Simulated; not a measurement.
Single-point calculation of Mn$_{3}$Cu (part 1 of 2)

System: Mn$_{3}$Cu (8 atoms in the cell).
Method: DFT PBE, scalar-relativistic, plane waves, PAW, spin-polarised.

The structure was built on a prototype by a generator; it need not be a known phase. It belongs to a series of runs on one base structure; here: antiferromagnetic, doubled cell, propagation vector (1/2, 1/2, 1/2). Figures and captions count atoms from 1; the log counts them from 0 in places.

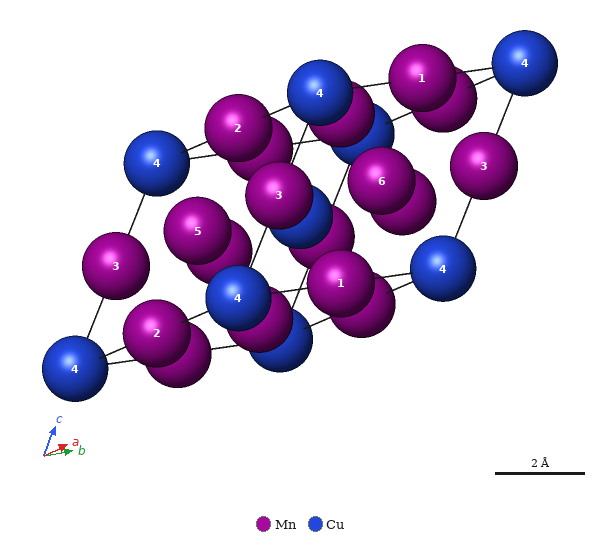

Figure 1. The structure (spheres-only view of the reduced cell, seen at an oblique angle; atoms are numbered from 1 in the order of the input). An atom can appear more than once, as a periodic image.

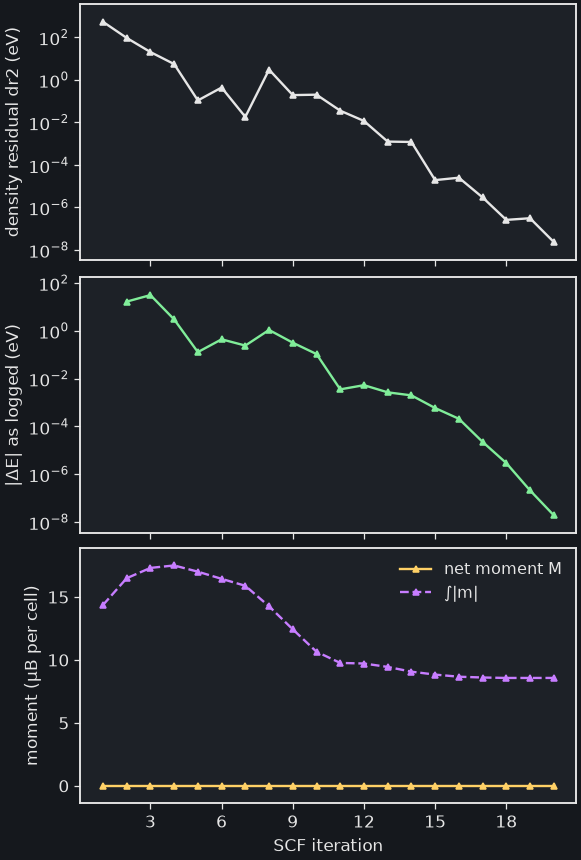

Figure 2. Convergence of the self-consistent field: density residual dr2, size of the energy change and magnetic moment against the SCF iteration. The residual falls unevenly and jumps up by a factor of two or more 2 times on the way down. The net moment stays at 0.0 μB per cell.

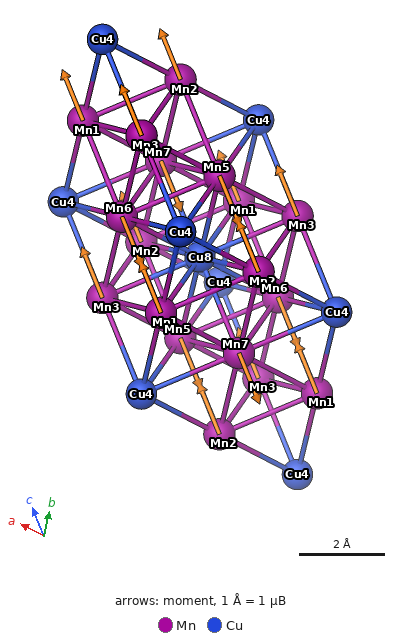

Figure 3. Magnetic moments of the sites as orange arrows (ball-and-stick view of the reduced cell, seen at an oblique angle; atoms are numbered from 1 in the order of the input); small moments hardly show. The run is collinear, so the axis drawn is arbitrary. Site moments: Mn1 (1.35 μB); Mn5 (−1.35 μB); Mn2 (1.35 μB); Mn6 (−1.35 μB); Mn3 (1.35 μB); Mn7 (−1.35 μB). They are counted near the atoms and needn't add up to the moment of the cell.

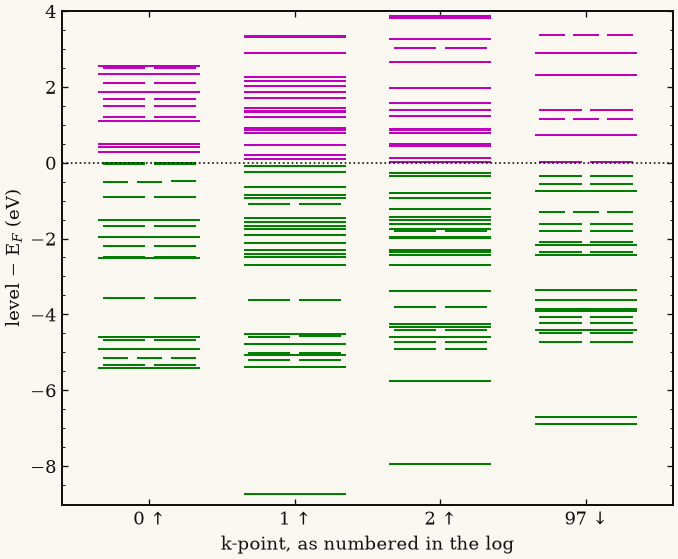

Figure 4. Kohn–Sham levels near the Fermi level (dotted) at the few k-points that the log prints; levels within 0.02 eV of each other stand side by side. The system is metallic on the full mesh.

The input that produced these results follows, with the program's output.

**Input**
```yaml
crystal:
  lattice:
    - [3.5343305873, 0.0, 3.5343305873]
    - [0.0, 3.5343305873, 3.5343305873]
    - [0.0, 0.0, 7.0686611746]
  atoms:
    - { symbol: Mn, position: [1.0, 0.5, 0.0], spin: 4.0 }
    - { symbol: Mn, position: [0.5, 0.0, 0.0], spin: 4.0 }
    - { symbol: Mn, position: [0.5, 0.5, 0.5], spin: 4.0 }
    - { symbol: Cu, position: [1.0, 1.0, 0.0] }
    - { symbol: Mn, position: [1.0, 0.5, 0.5], spin: -4.0 }
    - { symbol: Mn, position: [0.5, 0.0, 0.5], spin: -4.0 }
    - { symbol: Mn, position: [0.5, 0.5, 0.0], spin: -4.0 }
    - { symbol: Cu, position: [1.0, 1.0, 0.5] }
basis:
  ecutwfc: 420
kpoints:
  mp_grid: { grid: [12, 12, 6] }
hamiltonian:
  xc: pbe
scf:
  occupations: { method: gaussian, width: 0.1 }
  lower_state_search: "off"
output:
  forces: true
  stress: true
  eigenvalues: true
  populations: true
magnetization:
  spin_polarized: true
```

Command:
```bash
dft run input.yaml --threads 1 --pin off --max-ram 2560MiB --backend cpu --events-out ev --progress --plain --runs-dir out
```

**Log**
```
Engine: dft, x86_64-unknown-linux-gnu
Pseudopotentials: kind: paw
Pseudopotential: Mn, paw, valence charge 15, recommended cutoff 420 eV (normal), Mn.paw
Pseudopotential: Cu, paw, valence charge 19, recommended cutoff 420 eV (normal), Cu.paw
Functional definition: PBE
  parameter kappa = 0.804
  parameter beta = 0.06672455060314922
  exchange = pbe_x(kappa = kappa, mu = beta*pi^2/3)
  correlation = pbe_c(beta = beta)
Crystal: 8 atoms, lattice volume = 88.298 Å³
Basis set: ecut = 420 eV, 1759 PW (Γ), exchange–correlation on 72×72×96 points (8 copies of the dense FFT grid, shifted against one another)
Bands: 92, of which v1, the nominal top of the filled ones, is band 64 counted from 1 (63 counted from 0)
Symmetry: 12 space group operations
Space group: R-3m (ITA 166), of the structure as read, at distance tolerance 4.5e-5 Å
Magnetic group: BNS 166.102 (UNI 1332), of the structure as read, at distance tolerance 4.5e-5 Å
k-points: 98 of 864
Non-local potential: Mn, projectors of the file, l = 0: 3, l = 1: 2, l = 2: 3, l = 3: 1
Non-local potential: Cu, projectors of the file, l = 0: 3, l = 1: 2, l = 2: 3, l = 3: 1
PAW form: soft (Blöchl's): semilocal exchange-correlation on the pseudo side does not see the compensation charge
PAW one-centre angular grid: Mn, 590 points (default); XC on 64 Gauss nodes
PAW one-centre angular grid: Cu, 590 points (default); XC on 64 Gauss nodes
Initial density: superposition of atomic densities (chi_scale 0.1, normalization cell)
Starting moments: Σ|m| = 24 μB on 6 of 8 sites
Starting magnetic order: antiferromagnet; a translation exchanges its spin sublattices: spin-degenerate at every k-point
Initial wavefunctions: pseudopotential atomic-orbital guess
Functional: x = pbe(κ = 0.804, μ = 0.2195149727645171), c = pbe(β = 0.06672455060314922)
```

Timing: a run of the PBE single point behind this (8 atoms in its input) took 1.9 min of wall time on one thread of Intel Xeon Platinum 8375C (Ice Lake), with a peak memory of 1.1 GiB. The host was shared with other jobs. The program was a development build.
